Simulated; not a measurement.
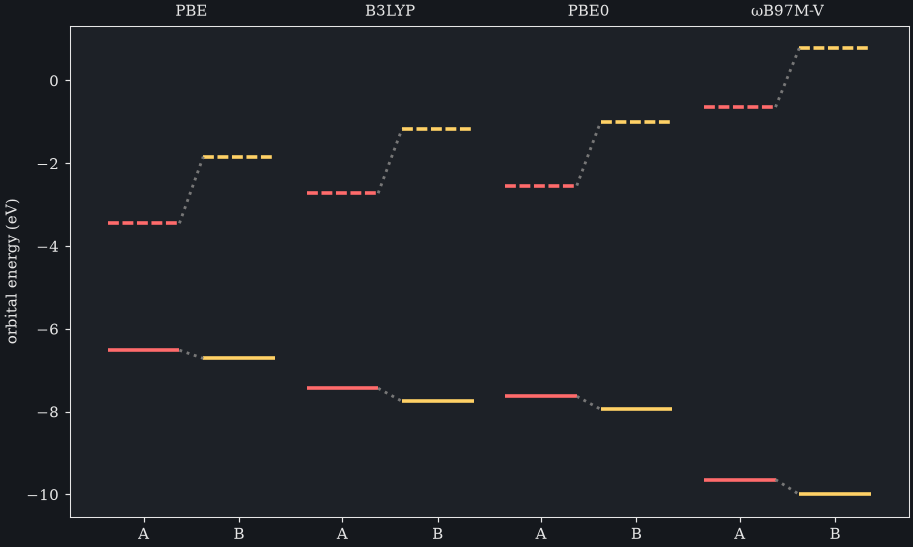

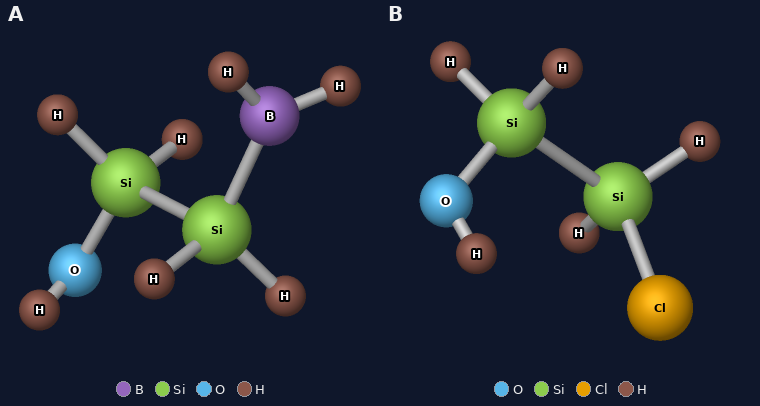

One change: A, BSi₂H₇O (SMILES B[SiH2][SiH2]O), becomes B, Si₂H₅OCl (SMILES O[SiH2][SiH2]Cl). BH₂ on Si is replaced by Cl. HOMO (solid) and LUMO (dashed) computed in def2-TZVPP at PBE0-D4/def2-TZVP geometries, both minima by their frequencies, gas phase. Empty levels above zero depend strongly on the basis.

What does the change do to HOMO and LUMO?

Answer. PBE: the HOMO falls by 0.20 eV, the LUMO rises by 1.61 eV, and the separation goes from 3.07 to 4.87 eV. B3LYP: the HOMO falls by 0.31 eV, the LUMO rises by 1.55 eV, and the separation goes from 4.71 to 6.58 eV. PBE0: the HOMO falls by 0.31 eV, the LUMO rises by 1.55 eV, and the separation goes from 5.09 to 6.95 eV. ωB97M-V: the HOMO falls by 0.36 eV, the LUMO rises by 1.43 eV, and the separation goes from 9.00 to 10.79 eV.

Do the functionals agree on the effect?

Answer. They agree on the direction for both levels; the HOMO shift lies between −0.36 and −0.20 eV and the LUMO shift between 1.43 and 1.61 eV, while the separations themselves differ by up to 5.9 eV between functionals.

Known limits of this run: one conformer of each flexible molecule.
